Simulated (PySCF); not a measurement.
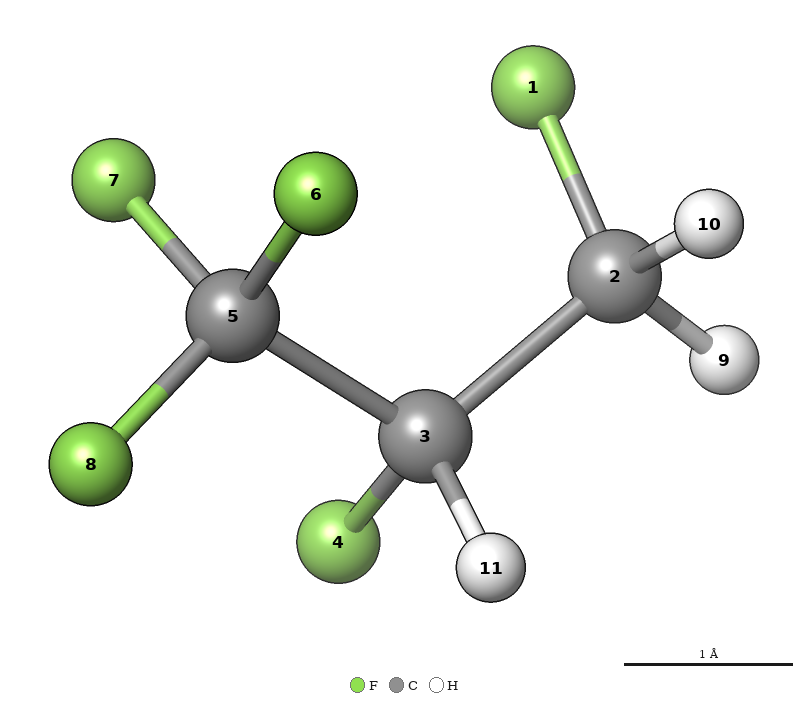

The view is orthographic, and the bar gives the scale. Geometry: an end point of a reaction path computed with GFN2-xTB.

Write Cartesian coordinates in Å in the frame of the picture: x to the right, y up, z towards the viewer, origin at the mean of the atomic positions.

```xyz
11
C3H3F5
F    0.69   1.45  -1.11
C    1.18   0.33  -0.52
C    0.05  -0.62  -0.11
F   -0.47  -1.25  -1.21
C   -1.10   0.09   0.62
F   -0.60   0.82   1.64
F   -1.81   0.90  -0.15
F   -1.94  -0.79   1.16
H    1.83  -0.17  -1.24
H    1.74   0.64   0.37
H    0.44  -1.41   0.55
```

The PBE0/pcSseg-1 NMR shielding run behind this (11 atoms in its input) took 40 s of wall time on one thread (processor not recorded).
